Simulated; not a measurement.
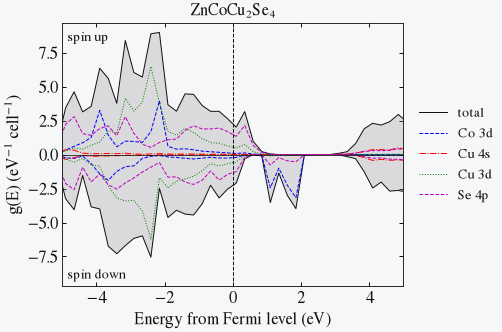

Density of states. Energies are counted from the Fermi level. The partial curves are projected on Löwdin-orthogonalised atomic shells; they sum to less than the total at higher energies, where shells without a projector contribute. Spin-down states are drawn negative.

System: ZnCoCu2Se4, space group P1 (No. 1), 8 atoms in the cell, a cell with substituted atoms.

Space group P1 (No. 1). a = 5.401 Å, b = 5.433 Å, c = 6.669 Å, α = 113.47°, β = 110.45°, γ = 94.19°
```tsv
atom	site	symmetry	x	y	z
Co	1a	1	0.9780	0.0131	0.9928
Zn	1a	1	0.4819	0.4934	0.0027
Cu	1a	1	0.2491	0.7606	0.5074
Cu	1a	1	0.7319	0.2518	0.4866
Se	1a	1	0.1534	0.1523	0.7593
Se	1a	1	0.8332	0.3883	0.2492
Se	1a	1	0.5992	0.5989	0.7603
Se	1a	1	0.4041	0.8607	0.2565
```

Level of theory: DFT with LDA, PAW plane waves, U = 5.3 eV, J = 0.68 eV on Co d; U = 7.05 eV, J = 0.48 eV on Cu d, spin-polarised, 4×4×3 k mesh, 420 eV cutoff.

What is the density of states at the Fermi level?

It is a metal. The density of states at the Fermi level is about 4.7 per eV and cell (mean within 0.25 eV), or 0.58 per atom.

How spin-polarised are the states at the Fermi level?

At the Fermi level spin up gives about 2.3 and spin down about 2.3 states per eV, a polarisation (up − down)/(up + down) of about 0.0.

Where is the centre of the Co 3d band?

Over the range shown, the centre of the Co 3d weight lies 1.9 eV below the Fermi level, and about 75 % of the shell is filled.

Is the cell magnetic? Give the net moment.

The two spin channels differ: the cell has a net moment of 2.0 μB, with spin up in the majority.

What carries the states at the Fermi level?

By projected weight, the states within 0.3 eV of the Fermi level are Se 4p (65 %) and Cu 3d (25 %).

This magnetic state lies 67 meV an atom above the lowest one found. The structure was built from a prototype or by substitution, so it need not be a known phase. The atoms aren't at rest in this cell (largest force 4.9 eV/Å), so the relaxed material can differ.

The run behind this (8 atoms in its input) took 2.3 min (wall time) on one thread (processor not recorded). The program was a development build.
